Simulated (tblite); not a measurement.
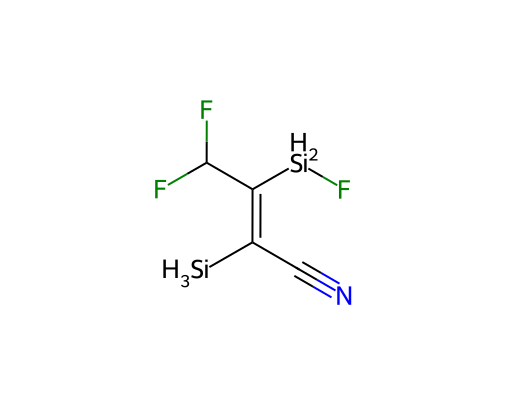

Source: calculation with tblite.

Skeletal drawing of a molecule.

**Write the SMILES.**

N#C/C([SiH3])=C(\[SiH2]F)C(F)F

**Give the formula, hydrogens included.**

C4H6F3NSi2.

**An optimisation with GFN2-xTB gave a structure of which point group?**

C1. Other conformers may differ.

Time and hardware: the GFN2-xTB harmonic vibrations run behind this (16 atoms in its input) took 1.2 s of wall time on one thread of Arm Neoverse N1, with a peak memory of 0.18 GiB. The host was shared with other jobs.
